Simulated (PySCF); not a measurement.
**C4H9BOSi (SMILES CC#CB[SiH2]OC): density, localisation and related maps**

```xyz
16

C    -2.9078    1.1245    0.2127
C    -1.9118    0.1839   -0.2409
C    -1.0771   -0.6104   -0.6183
B    -0.0266   -1.5845   -1.0229
Si    1.7553   -1.5408   -0.1831
O     1.9639   -0.3554    0.9315
C     1.8026    1.0152    0.7605
H    -2.4421    1.9565    0.7427
H    -3.4773    1.5098   -0.6336
H    -3.5956    0.6174    0.8902
H    -0.3093   -2.3866   -1.8338
H     2.0804   -2.6555    0.7115
H     2.8481   -1.4251   -1.1796
H     1.9541    1.4993    1.7268
H     0.7998    1.2522    0.3931
H     2.5359    1.4084    0.0499
```

Geometry: GFN2-xTB.

Computed with CAM-B3LYP/def2-SVPD, SCF density, gas phase (PySCF).

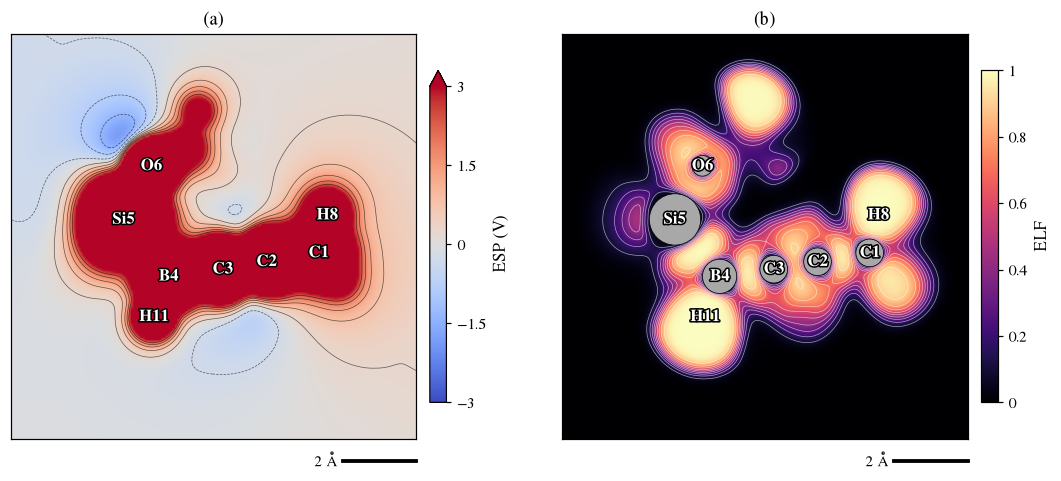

Figure 1. (a) electrostatic potential; (b) ELF on the plane of atoms Si5, B4 and H11. Grey discs cover the atomic cores in the ELF map.

### Read the bonding off the picture.

- The plane passes through C, B, Si, O and H nuclei.
- C–C (1.21 Å): the ELF peaks at about 0.85 between the atoms: a short, multiple covalent bond.
- C–B (1.49 Å): the ELF peaks at about 0.95 between the atoms (localised, covalent bonding).
- Si–O (1.64 Å): the ELF peaks at about 0.85 between the atoms, as expected for a polar covalent bond.
- Si–B (1.97 Å): the ELF peaks at about 1 between the atoms: a shared electron pair.
- C–H (1.09 Å): the ELF climbs to about 1 towards the hydrogen, as it does in any bond to H: a covalent bond by its length.
- The ELF also peaks beside O6, away from the bonds: lone-pair regions.
- In this plane, outside the dense part of the molecule, the potential is most negative (−1.8 V) near O6.

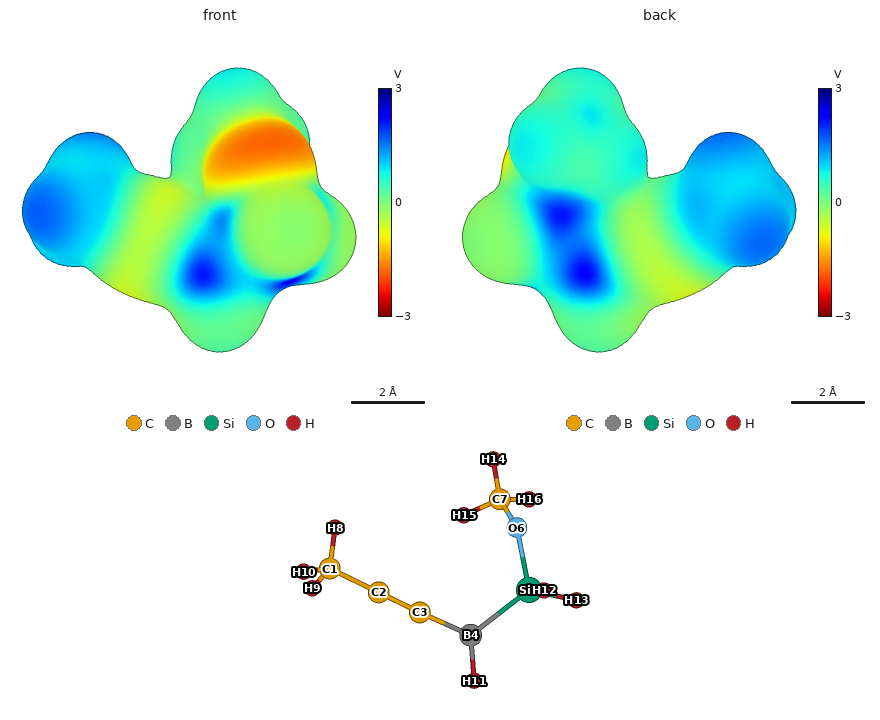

Figure 2. The electrostatic potential painted on the density surface at 0.004 e/bohr³, seen from the front and from behind; red is negative and blue positive. The bare structure is drawn below in the same view.

### Which sites attract a positive test charge, and which a negative one?

A positive charge is drawn to the negative regions and a negative charge to the positive ones. The most negative region (about −1.8 V) lies over O6, the most positive (about +2.1 V) over B4 and Si5. O6 is a likely acceptor of a hydrogen bond.

### How polar is the molecule by this calculation?

Its dipole moment is 3.32 D.

The TDDFT CAM-B3LYP/def2-SVPD run behind this (16 atoms in its input) took 87 s on one thread of Arm Neoverse N1, with a peak memory of 0.99 GiB. The host was shared, so the time is rough.
